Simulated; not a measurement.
**Molecular dynamics of BPH$_{4}$ClF (part 1 of 3)**

The run: molecular dynamics of BPH$_{4}$ClF. Method and program: RKS BHLYP-D4/6-31G*.

It belongs to a series of runs on one base structure; here: dynamics from the highest image of the converged band. Figures and captions count atoms from 1; the log counts them from 0 in places.

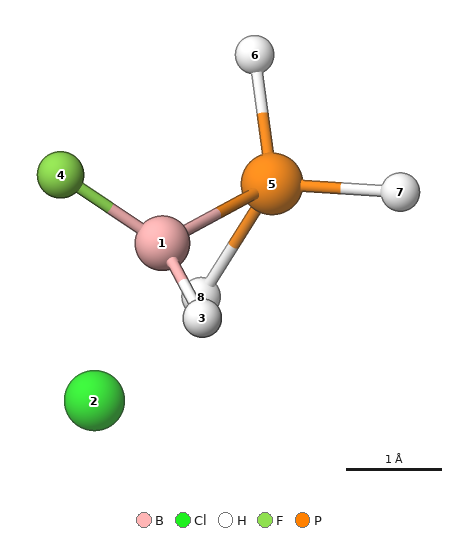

The input geometry (ball-and-stick view, seen at a tilt; atoms are numbered from 1 in the order of the input). Bond lengths as drawn: B–F 1.31 Å, B–H 1.18 Å, B–P 1.98 Å and H–P 1.40 to 1.62 Å.

Input file
```yaml
crystal:
  periodic: [false, false, false]
  atoms:
    - { symbol: B, position_ang: [0.085792, -0.30253, -0.156536] }
    - { symbol: Cl, position_ang: [-0.145197, 0.289691, 2.291566] }
    - { symbol: H, position_ang: [1.077263, 0.30429, -0.356327] }
    - { symbol: F, position_ang: [-1.065804, 0.029939, -0.692739] }
    - { symbol: P, position_ang: [0.19808, -2.123146, 0.604783] }
    - { symbol: H, position_ang: [-0.754002, -2.978, 0.044318] }
    - { symbol: H, position_ang: [1.412371, -2.731469, 0.281652] }
    - { symbol: H, position_ang: [-0.005902, -1.325077, 1.994685] }
basis:
  gaussian: { orbitals: "6-31G*" }
hamiltonian:
  xc: { name: BHLYP }
  dispersion: d4
md:
  timestep: 0.5
  n_steps: 200
  ensemble: nve
  temperature: 300.0
  initial_velocities: maxwell_boltzmann
  seed: 5365
```

Hardware: 2 threads of Arm Neoverse V1, 24 GiB of memory available, shared host.

Command:
```bash
dft run input.yaml --threads 2 --pin off --max-ram 3072MiB --backend cpu --events-out ev --progress --plain --runs-dir out
```

Output
```
Engine: dft, aarch64-unknown-linux-gnu
Functional definition: BHLYP
  parameter a = 0.5
  exchange = (1 - a)*b88_x + a*exact_x
  correlation = lyp_c
794 factors; integrals over basis functions are off by at most 6.3e-4 eV
mean field evaluation 1: about -25265.8642 eV, gradient 2.6e1 eV
mean field evaluation 2: about -25266.0456 eV, gradient 2.7e1 eV
mean field evaluation 4: about -25267.3245 eV, gradient 8.3e-1 eV
mean field evaluation 8: about -25267.3689 eV, gradient 5.2e-2 eV
mean field evaluation 16: about -25267.3689 eV, gradient 3.4e-5 eV
mean field -25267.36891678 eV, -928.5586808540 hartree, gradient 3.4e-5 eV, S^2 0.000000; 0 other end points of the search recorded, 0 dependent functions left out
the calculation of the forces begins
reference -25267.36907449 eV, -928.5586866496 hartree; 25, 25 occupied and 51, 51 virtual orbitals, 794 factors
md step     0: t =     0.00 fs  T =   300.0 K  F+E_penalty+E_count = -25267.58511539 eV  E_kin = 0.232668 eV  conserved = -25267.35244739 eV  (26 SCF iters)
these checks for a lower state are left out or cut short: starts, cluster_reference, orbital_swaps, neighbouring_geometries, increment
794 factors; integrals over basis functions are off by at most 6.2e-4 eV
mean field -25267.36743165 eV, -928.5586262765 hartree, gradient 1.3e-5 eV, S^2 0.000000; 0 other end points of the search recorded, 0 dependent functions left out
the calculation of the forces begins
reference -25267.36758934 eV, -928.5586320713 hartree; 25, 25 occupied and 51, 51 virtual orbitals, 794 factors
md step     1: t =     0.50 fs  T =   298.3 K  F+E_penalty+E_count = -25267.58375622 eV  E_kin = 0.231315 eV  conserved = -25267.35244075 eV  (26 SCF iters, 3 dispersion substeps)
[... from here on the SCF iterations and repeated set-up lines of each step are left out, up to the last step ...]
md step     2: t =     1.00 fs  T =   293.2 K  F+E_penalty+E_count = -25267.57976602 eV  E_kin = 0.227366 eV  conserved = -25267.35240001 eV  (26 SCF iters, 3 dispersion substeps)
md step     3: t =     1.50 fs  T =   285.6 K  F+E_penalty+E_count = -25267.57383331 eV  E_kin = 0.221501 eV  conserved = -25267.35233260 eV  (26 SCF iters, 3 dispersion substeps)
md step     4: t =     2.00 fs  T =   277.0 K  F+E_penalty+E_count = -25267.56706492 eV  E_kin = 0.214812 eV  conserved = -25267.35225256 eV  (26 SCF iters, 3 dispersion substeps)
md step     5: t =     2.50 fs  T =   268.9 K  F+E_penalty+E_count = -25267.56075818 eV  E_kin = 0.208580 eV  conserved = -25267.35217797 eV  (26 SCF iters, 3 dispersion substeps)
md step     6: t =     3.00 fs  T =   263.0 K  F+E_penalty+E_count = -25267.55611856 eV  E_kin = 0.203993 eV  conserved = -25267.35212552 eV  (25 SCF iters, 3 dispersion substeps)
md step     7: t =     3.50 fs  T =   260.3 K  F+E_penalty+E_count = -25267.55400995 eV  E_kin = 0.201906 eV  conserved = -25267.35210353 eV  (26 SCF iters, 3 dispersion substeps)
md step     8: t =     4.00 fs  T =   261.4 K  F+E_penalty+E_count = -25267.55482705 eV  E_kin = 0.202718 eV  conserved = -25267.35210933 eV  (26 SCF iters, 3 dispersion substeps)
md step     9: t =     4.50 fs  T =   266.1 K  F+E_penalty+E_count = -25267.55853185 eV  E_kin = 0.206400 eV  conserved = -25267.35213140 eV  (25 SCF iters, 3 dispersion substeps)
md step    10: t =     5.00 fs  T =   274.2 K  F+E_penalty+E_count = -25267.56483148 eV  E_kin = 0.212678 eV  conserved = -25267.35215377 eV  (25 SCF iters, 3 dispersion substeps)
md step    11: t =     5.50 fs  T =   285.3 K  F+E_penalty+E_count = -25267.57342636 eV  E_kin = 0.221265 eV  conserved = -25267.35216149 eV  (25 SCF iters, 3 dispersion substeps)
md step    12: t =     6.00 fs  T =   299.3 K  F+E_penalty+E_count = -25267.58424016 eV  E_kin = 0.232094 eV  conserved = -25267.35214641 eV  (25 SCF iters, 3 dispersion substeps)
md step    13: t =     6.50 fs  T =   316.5 K  F+E_penalty+E_count = -25267.59755787 eV  E_kin = 0.245451 eV  conserved = -25267.35210680 eV  (25 SCF iters, 3 dispersion substeps)
md step    14: t =     7.00 fs  T =   337.8 K  F+E_penalty+E_count = -25267.61405147 eV  E_kin = 0.262002 eV  conserved = -25267.35204933 eV  (31 SCF iters, 3 dispersion substeps)
md step    15: t =     7.50 fs  T =   364.5 K  F+E_penalty+E_count = -25267.63469055 eV  E_kin = 0.282708 eV  conserved = -25267.35198287 eV  (31 SCF iters, 3 dispersion substeps)
md step    16: t =     8.00 fs  T =   398.0 K  F+E_penalty+E_count = -25267.66058593 eV  E_kin = 0.308664 eV  conserved = -25267.35192224 eV  (31 SCF iters, 3 dispersion substeps)
md step    17: t =     8.50 fs  T =   439.6 K  F+E_penalty+E_count = -25267.69278091 eV  E_kin = 0.340901 eV  conserved = -25267.35187966 eV  (31 SCF iters, 3 dispersion substeps)
md step    18: t =     9.00 fs  T =   490.2 K  F+E_penalty+E_count = -25267.73204741 eV  E_kin = 0.380180 eV  conserved = -25267.35186764 eV  (31 SCF iters, 3 dispersion substeps)
md step    19: t =     9.50 fs  T =   550.3 K  F+E_penalty+E_count = -25267.77869752 eV  E_kin = 0.426803 eV  conserved = -25267.35189439 eV  (27 SCF iters, 3 dispersion substeps)
md step    20: t =    10.00 fs  T =   619.5 K  F+E_penalty+E_count = -25267.83244985 eV  E_kin = 0.480485 eV  conserved = -25267.35196476 eV  (31 SCF iters, 3 dispersion substeps)
md step    21: t =    10.50 fs  T =   696.6 K  F+E_penalty+E_count = -25267.89236496 eV  E_kin = 0.540287 eV  conserved = -25267.35207803 eV  (31 SCF iters, 3 dispersion substeps)
md step    22: t =    11.00 fs  T =   779.6 K  F+E_penalty+E_count = -25267.95687155 eV  E_kin = 0.604644 eV  conserved = -25267.35222709 eV  (31 SCF iters, 3 dispersion substeps)
md step    23: t =    11.50 fs  T =   865.8 K  F+E_penalty+E_count = -25268.02389009 eV  E_kin = 0.671490 eV  conserved = -25267.35239999 eV  (31 SCF iters, 3 dispersion substeps)
md step    24: t =    12.00 fs  T =   952.2 K  F+E_penalty+E_count = -25268.09103807 eV  E_kin = 0.738460 eV  conserved = -25267.35257829 eV  (31 SCF iters, 3 dispersion substeps)
md step    25: t =    12.50 fs  T =  1035.6 K  F+E_penalty+E_count = -25268.15590129 eV  E_kin = 0.803157 eV  conserved = -25267.35274425 eV  (31 SCF iters, 3 dispersion substeps)
md step    26: t =    13.00 fs  T =  1113.3 K  F+E_penalty+E_count = -25268.21631036 eV  E_kin = 0.863428 eV  conserved = -25267.35288242 eV  (31 SCF iters, 3 dispersion substeps)
md step    27: t =    13.50 fs  T =  1183.1 K  F+E_penalty+E_count = -25268.27056828 eV  E_kin = 0.917584 eV  conserved = -25267.35298407 eV  (31 SCF iters, 3 dispersion substeps)
md step    28: t =    14.00 fs  T =  1243.6 K  F+E_penalty+E_count = -25268.31756775 eV  E_kin = 0.964519 eV  conserved = -25267.35304899 eV  (31 SCF iters, 3 dispersion substeps)
md step    29: t =    14.50 fs  T =  1294.2 K  F+E_penalty+E_count = -25268.35677743 eV  E_kin = 1.003695 eV  conserved = -25267.35308234 eV  (31 SCF iters, 3 dispersion substeps)
md step    30: t =    15.00 fs  T =  1334.5 K  F+E_penalty+E_count = -25268.38812043 eV  E_kin = 1.035023 eV  conserved = -25267.35309789 eV  (31 SCF iters, 3 dispersion substeps)
md step    31: t =    15.50 fs  T =  1365.0 K  F+E_penalty+E_count = -25268.41176005 eV  E_kin = 1.058651 eV  conserved = -25267.35310864 eV  (31 SCF iters, 3 dispersion substeps)
md step    32: t =    16.00 fs  T =  1385.8 K  F+E_penalty+E_count = -25268.42789045 eV  E_kin = 1.074770 eV  conserved = -25267.35312008 eV  (31 SCF iters, 3 dispersion substeps)
md step    33: t =    16.50 fs  T =  1397.1 K  F+E_penalty+E_count = -25268.43663244 eV  E_kin = 1.083502 eV  conserved = -25267.35313037 eV  (31 SCF iters, 3 dispersion substeps)
md step    34: t =    17.00 fs  T =  1398.9 K  F+E_penalty+E_count = -25268.43806007 eV  E_kin = 1.084929 eV  conserved = -25267.35313074 eV  (31 SCF iters, 3 dispersion substeps)
md step    35: t =    17.50 fs  T =  1391.5 K  F+E_penalty+E_count = -25268.43233108 eV  E_kin = 1.079221 eV  conserved = -25267.35310975 eV  (31 SCF iters, 3 dispersion substeps)
md step    36: t =    18.00 fs  T =  1375.5 K  F+E_penalty+E_count = -25268.41986605 eV  E_kin = 1.066808 eV  conserved = -25267.35305816 eV  (31 SCF iters, 3 dispersion substeps)
md step    37: t =    18.50 fs  T =  1352.0 K  F+E_penalty+E_count = -25268.40150182 eV  E_kin = 1.048529 eV  conserved = -25267.35297242 eV  (26 SCF iters, 3 dispersion substeps)
md step    38: t =    19.00 fs  T =  1322.5 K  F+E_penalty+E_count = -25268.37855518 eV  E_kin = 1.025699 eV  conserved = -25267.35285618 eV  (31 SCF iters, 3 dispersion substeps)
md step    39: t =    19.50 fs  T =  1289.5 K  F+E_penalty+E_count = -25268.35277889 eV  E_kin = 1.000060 eV  conserved = -25267.35271921 eV  (31 SCF iters, 3 dispersion substeps)
md step    40: t =    20.00 fs  T =  1255.4 K  F+E_penalty+E_count = -25268.32622855 eV  E_kin = 0.973655 eV  conserved = -25267.35257321 eV  (31 SCF iters, 3 dispersion substeps)
md step    41: t =    20.50 fs  T =  1223.2 K  F+E_penalty+E_count = -25268.30108384 eV  E_kin = 0.948652 eV  conserved = -25267.35243191 eV  (31 SCF iters, 3 dispersion substeps)
md step    42: t =    21.00 fs  T =  1195.5 K  F+E_penalty+E_count = -25268.27945323 eV  E_kin = 0.927147 eV  conserved = -25267.35230657 eV  (31 SCF iters, 3 dispersion substeps)
md step    43: t =    21.50 fs  T =  1174.6 K  F+E_penalty+E_count = -25268.26320185 eV  E_kin = 0.910996 eV  conserved = -25267.35220629 eV  (30 SCF iters, 3 dispersion substeps)
md step    44: t =    22.00 fs  T =  1162.6 K  F+E_penalty+E_count = -25268.25381527 eV  E_kin = 0.901678 eV  conserved = -25267.35213681 eV  (30 SCF iters, 3 dispersion substeps)
md step    45: t =    22.50 fs  T =  1160.7 K  F+E_penalty+E_count = -25268.25231024 eV  E_kin = 0.900210 eV  conserved = -25267.35210022 eV  (30 SCF iters, 3 dispersion substeps)
md step    46: t =    23.00 fs  T =  1169.6 K  F+E_penalty+E_count = -25268.25919444 eV  E_kin = 0.907097 eV  conserved = -25267.35209774 eV  (30 SCF iters, 3 dispersion substeps)
md step    47: t =    23.50 fs  T =  1189.2 K  F+E_penalty+E_count = -25268.27446113 eV  E_kin = 0.922334 eV  conserved = -25267.35212743 eV  (29 SCF iters, 3 dispersion substeps)
md step    48: t =    24.00 fs  T =  1219.0 K  F+E_penalty+E_count = -25268.29761956 eV  E_kin = 0.945434 eV  conserved = -25267.35218557 eV  (29 SCF iters, 3 dispersion substeps)
md step    49: t =    24.50 fs  T =  1257.8 K  F+E_penalty+E_count = -25268.32774768 eV  E_kin = 0.975480 eV  conserved = -25267.35226741 eV  (29 SCF iters, 3 dispersion substeps)
md step    50: t =    25.00 fs  T =  1303.8 K  F+E_penalty+E_count = -25268.36356181 eV  E_kin = 1.011193 eV  conserved = -25267.35236911 eV  (29 SCF iters, 3 dispersion substeps)
md step    51: t =    25.50 fs  T =  1355.2 K  F+E_penalty+E_count = -25268.40348862 eV  E_kin = 1.051006 eV  conserved = -25267.35248310 eV  (29 SCF iters, 3 dispersion substeps)
md step    52: t =    26.00 fs  T =  1409.5 K  F+E_penalty+E_count = -25268.44575302 eV  E_kin = 1.093148 eV  conserved = -25267.35260539 eV  (29 SCF iters, 3 dispersion substeps)
md step    53: t =    26.50 fs  T =  1464.4 K  F+E_penalty+E_count = -25268.48845271 eV  E_kin = 1.135722 eV  conserved = -25267.35273029 eV  (29 SCF iters, 3 dispersion substeps)
md step    54: t =    27.00 fs  T =  1517.3 K  F+E_penalty+E_count = -25268.52963589 eV  E_kin = 1.176782 eV  conserved = -25267.35285363 eV  (30 SCF iters, 3 dispersion substeps)
md step    55: t =    27.50 fs  T =  1565.8 K  F+E_penalty+E_count = -25268.56736880 eV  E_kin = 1.214397 eV  conserved = -25267.35297220 eV  (24 SCF iters, 3 dispersion substeps)
md step    56: t =    28.00 fs  T =  1607.5 K  F+E_penalty+E_count = -25268.59979945 eV  E_kin = 1.246718 eV  conserved = -25267.35308144 eV  (30 SCF iters, 3 dispersion substeps)
md step    57: t =    28.50 fs  T =  1640.2 K  F+E_penalty+E_count = -25268.62523162 eV  E_kin = 1.272056 eV  conserved = -25267.35317609 eV  (29 SCF iters, 3 dispersion substeps)
md step    58: t =    29.00 fs  T =  1662.0 K  F+E_penalty+E_count = -25268.64221502 eV  E_kin = 1.288966 eV  conserved = -25267.35324918 eV  (30 SCF iters, 3 dispersion substeps)
md step    59: t =    29.50 fs  T =  1671.5 K  F+E_penalty+E_count = -25268.64965646 eV  E_kin = 1.296363 eV  conserved = -25267.35329339 eV  (29 SCF iters, 3 dispersion substeps)
md step    60: t =    30.00 fs  T =  1668.0 K  F+E_penalty+E_count = -25268.64693543 eV  E_kin = 1.293633 eV  conserved = -25267.35330240 eV  (29 SCF iters, 3 dispersion substeps)
md step    61: t =    30.50 fs  T =  1651.4 K  F+E_penalty+E_count = -25268.63399796 eV  E_kin = 1.280724 eV  conserved = -25267.35327363 eV  (29 SCF iters, 3 dispersion substeps)
md step    62: t =    31.00 fs  T =  1622.3 K  F+E_penalty+E_count = -25268.61139422 eV  E_kin = 1.258186 eV  conserved = -25267.35320836 eV  (30 SCF iters, 3 dispersion substeps)
md step    63: t =    31.50 fs  T =  1582.3 K  F+E_penalty+E_count = -25268.58024590 eV  E_kin = 1.227132 eV  conserved = -25267.35311439 eV  (30 SCF iters, 3 dispersion substeps)
md step    64: t =    32.00 fs  T =  1533.3 K  F+E_penalty+E_count = -25268.54213437 eV  E_kin = 1.189134 eV  conserved = -25267.35300044 eV  (30 SCF iters, 3 dispersion substeps)
md step    65: t =    32.50 fs  T =  1477.7 K  F+E_penalty+E_count = -25268.49894644 eV  E_kin = 1.146067 eV  conserved = -25267.35287898 eV  (25 SCF iters, 3 dispersion substeps)
md step    66: t =    33.00 fs  T =  1418.2 K  F+E_penalty+E_count = -25268.45269123 eV  E_kin = 1.099931 eV  conserved = -25267.35275992 eV  (24 SCF iters, 3 dispersion substeps)
md step    67: t =    33.50 fs  T =  1357.3 K  F+E_penalty+E_count = -25268.40533546 eV  E_kin = 1.052684 eV  conserved = -25267.35265141 eV  (24 SCF iters, 3 dispersion substeps)
md step    68: t =    34.00 fs  T =  1297.3 K  F+E_penalty+E_count = -25268.35867233 eV  E_kin = 1.006114 eV  conserved = -25267.35255849 eV  (24 SCF iters, 3 dispersion substeps)
md step    69: t =    34.50 fs  T =  1240.1 K  F+E_penalty+E_count = -25268.31424027 eV  E_kin = 0.961757 eV  conserved = -25267.35248310 eV  (24 SCF iters, 3 dispersion substeps)
md step    70: t =    35.00 fs  T =  1187.4 K  F+E_penalty+E_count = -25268.27329415 eV  E_kin = 0.920870 eV  conserved = -25267.35242460 eV  (25 SCF iters, 3 dispersion substeps)
md step    71: t =    35.50 fs  T =  1140.4 K  F+E_penalty+E_count = -25268.23682074 eV  E_kin = 0.884443 eV  conserved = -25267.35237822 eV  (24 SCF iters, 3 dispersion substeps)
md step    72: t =    36.00 fs  T =  1100.2 K  F+E_penalty+E_count = -25268.20559636 eV  E_kin = 0.853257 eV  conserved = -25267.35233982 eV  (24 SCF iters, 3 dispersion substeps)
md step    73: t =    36.50 fs  T =  1067.6 K  F+E_penalty+E_count = -25268.18025971 eV  E_kin = 0.827955 eV  conserved = -25267.35230503 eV  (26 SCF iters, 3 dispersion substeps)
md step    74: t =    37.00 fs  T =  1043.3 K  F+E_penalty+E_count = -25268.16138961 eV  E_kin = 0.809121 eV  conserved = -25267.35226903 eV  (24 SCF iters, 3 dispersion substeps)
md step    75: t =    37.50 fs  T =  1028.1 K  F+E_penalty+E_count = -25268.14957185 eV  E_kin = 0.797342 eV  conserved = -25267.35222997 eV  (24 SCF iters, 3 dispersion substeps)
md step    76: t =    38.00 fs  T =  1022.8 K  F+E_penalty+E_count = -25268.14542912 eV  E_kin = 0.793241 eV  conserved = -25267.35218814 eV  (24 SCF iters, 3 dispersion substeps)
md step    77: t =    38.50 fs  T =  1028.2 K  F+E_penalty+E_count = -25268.14960572 eV  E_kin = 0.797457 eV  conserved = -25267.35214885 eV  (24 SCF iters, 3 dispersion substeps)
md step    78: t =    39.00 fs  T =  1045.1 K  F+E_penalty+E_count = -25268.16268878 eV  E_kin = 0.810569 eV  conserved = -25267.35212018 eV  (24 SCF iters, 3 dispersion substeps)
md step    79: t =    39.50 fs  T =  1074.0 K  F+E_penalty+E_count = -25268.18507621 eV  E_kin = 0.832963 eV  conserved = -25267.35211362 eV  (24 SCF iters, 3 dispersion substeps)
md step    80: t =    40.00 fs  T =  1114.9 K  F+E_penalty+E_count = -25268.21680463 eV  E_kin = 0.864664 eV  conserved = -25267.35214080 eV  (24 SCF iters, 3 dispersion substeps)
md step    81: t =    40.50 fs  T =  1167.1 K  F+E_penalty+E_count = -25268.25738038 eV  E_kin = 0.905171 eV  conserved = -25267.35220920 eV  (23 SCF iters, 3 dispersion substeps)
md step    82: t =    41.00 fs  T =  1229.2 K  F+E_penalty+E_count = -25268.30567123 eV  E_kin = 0.953352 eV  conserved = -25267.35231914 eV  (29 SCF iters, 3 dispersion substeps)
md step    83: t =    41.50 fs  T =  1299.0 K  F+E_penalty+E_count = -25268.35991194 eV  E_kin = 1.007450 eV  conserved = -25267.35246221 eV  (29 SCF iters, 3 dispersion substeps)
md step    84: t =    42.00 fs  T =  1373.5 K  F+E_penalty+E_count = -25268.41785073 eV  E_kin = 1.065230 eV  conserved = -25267.35262118 eV  (30 SCF iters, 3 dispersion substeps)
md step    85: t =    42.50 fs  T =  1449.6 K  F+E_penalty+E_count = -25268.47702130 eV  E_kin = 1.124247 eV  conserved = -25267.35277387 eV  (29 SCF iters, 3 dispersion substeps)
md step    86: t =    43.00 fs  T =  1524.3 K  F+E_penalty+E_count = -25268.53507690 eV  E_kin = 1.182176 eV  conserved = -25267.35290081 eV  (29 SCF iters, 3 dispersion substeps)
md step    87: t =    43.50 fs  T =  1595.1 K  F+E_penalty+E_count = -25268.59009237 eV  E_kin = 1.237103 eV  conserved = -25267.35298888 eV  (29 SCF iters, 3 dispersion substeps)
md step    88: t =    44.00 fs  T =  1660.4 K  F+E_penalty+E_count = -25268.64076245 eV  E_kin = 1.287728 eV  conserved = -25267.35303426 eV  (29 SCF iters, 3 dispersion substeps)
md step    89: t =    44.50 fs  T =  1719.3 K  F+E_penalty+E_count = -25268.68645487 eV  E_kin = 1.333414 eV  conserved = -25267.35304095 eV  (30 SCF iters, 3 dispersion substeps)
md step    90: t =    45.00 fs  T =  1771.8 K  F+E_penalty+E_count = -25268.72713263 eV  E_kin = 1.374111 eV  conserved = -25267.35302201 eV  (29 SCF iters, 3 dispersion substeps)
md step    91: t =    45.50 fs  T =  1818.3 K  F+E_penalty+E_count = -25268.76317231 eV  E_kin = 1.410183 eV  conserved = -25267.35298946 eV  (29 SCF iters, 3 dispersion substeps)
md step    92: t =    46.00 fs  T =  1859.6 K  F+E_penalty+E_count = -25268.79515697 eV  E_kin = 1.442200 eV  conserved = -25267.35295712 eV  (30 SCF iters, 3 dispersion substeps)
md step    93: t =    46.50 fs  T =  1896.4 K  F+E_penalty+E_count = -25268.82366908 eV  E_kin = 1.470737 eV  conserved = -25267.35293238 eV  (25 SCF iters, 3 dispersion substeps)
md step    94: t =    47.00 fs  T =  1929.2 K  F+E_penalty+E_count = -25268.84914417 eV  E_kin = 1.496223 eV  conserved = -25267.35292136 eV  (30 SCF iters, 3 dispersion substeps)
md step    95: t =    47.50 fs  T =  1958.4 K  F+E_penalty+E_count = -25268.87178146 eV  E_kin = 1.518857 eV  conserved = -25267.35292479 eV  (29 SCF iters, 3 dispersion substeps)
md step    96: t =    48.00 fs  T =  1983.8 K  F+E_penalty+E_count = -25268.89153128 eV  E_kin = 1.538592 eV  conserved = -25267.35293954 eV  (29 SCF iters, 3 dispersion substeps)
md step    97: t =    48.50 fs  T =  2005.2 K  F+E_penalty+E_count = -25268.90814638 eV  E_kin = 1.555186 eV  conserved = -25267.35295991 eV  (29 SCF iters, 3 dispersion substeps)
md step    98: t =    49.00 fs  T =  2022.2 K  F+E_penalty+E_count = -25268.92127970 eV  E_kin = 1.568302 eV  conserved = -25267.35297730 eV  (29 SCF iters, 3 dispersion substeps)
md step    99: t =    49.50 fs  T =  2034.2 K  F+E_penalty+E_count = -25268.93061290 eV  E_kin = 1.577628 eV  conserved = -25267.35298450 eV  (29 SCF iters, 3 dispersion substeps)
md step   100: t =    50.00 fs  T =  2041.1 K  F+E_penalty+E_count = -25268.93598056 eV  E_kin = 1.583005 eV  conserved = -25267.35297556 eV  (29 SCF iters, 3 dispersion substeps)
md step   101: t =    50.50 fs  T =  2043.1 K  F+E_penalty+E_count = -25268.93746944 eV  E_kin = 1.584521 eV  conserved = -25267.35294830 eV  (29 SCF iters, 3 dispersion substeps)
```

Timing: the BHLYP-D4/6-31G* dynamics run behind this (8 atoms in its input) took 5.9 min on 2 threads of Arm Neoverse V1. The machine was shared, and the program was a development build.
